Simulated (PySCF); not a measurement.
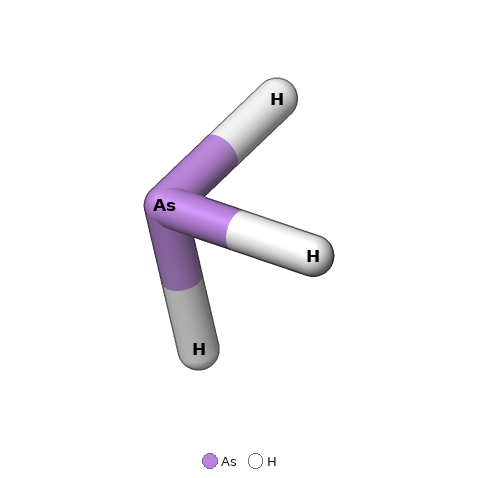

Computed geometry: GFN2-xTB optimisation. No frequency run is at hand to confirm it as a minimum. Method: CAM-B3LYP/def2-SVPD, gas phase (PySCF 2.14.0). Excitations: vertical, linear response.

**Estimate the dipole moment.**

0.30 D.

**Estimate the mean static polarisability.**

33.7 bohr³.

**What is the HOMO energy (Kohn–Sham orbital)?**

−9.27 eV.

**Estimate the HOMO–LUMO gap.**

10.48 eV.

The geometry is semi-empirical. Around As such bond lengths and angles can be off by a tenth of an ångström or more and by several degrees, and values that hang on the shape move with them.

Time and hardware: the TDDFT CAM-B3LYP/def2-SVPD run behind this (4 atoms in its input) took 1.9 s on one thread (processor not recorded).
